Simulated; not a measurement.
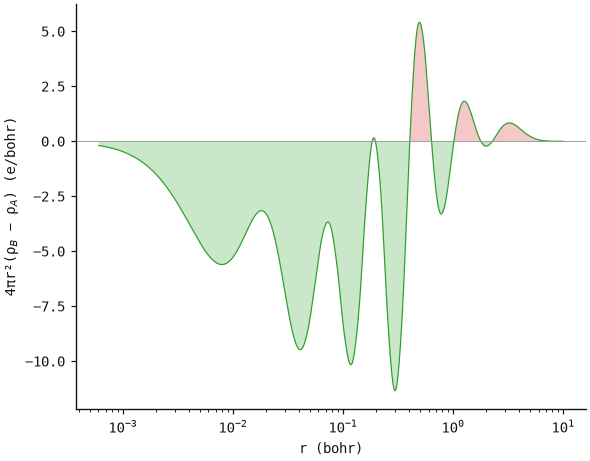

Two nuclei with the same 83 electrons, [Xe] 4f14 5d10 6s2 6p3 (high spin), were computed: Bi; Rn³⁺. The calculation used the in-house radial solver at this level: non-relativistic Kohn-Sham, r2SCAN, spin-polarised, spherical densities, point nucleus.

The plot shows the radial density of run B less that of run A; on the logarithmic r axis, areas aren't charges.

> Assign A and B and describe the change of the density.

A is Rn³⁺; B is Bi. B holds 3.3 electrons more than A where the difference is positive (most at r = 0.50 bohr) and 3.3 electrons fewer where it is negative (most at r = 0.30 bohr), with no net change. The larger nuclear charge draws every shell in.

Cost: two timed runs behind this took 0.22 s of wall time each, on one thread (processor not recorded).
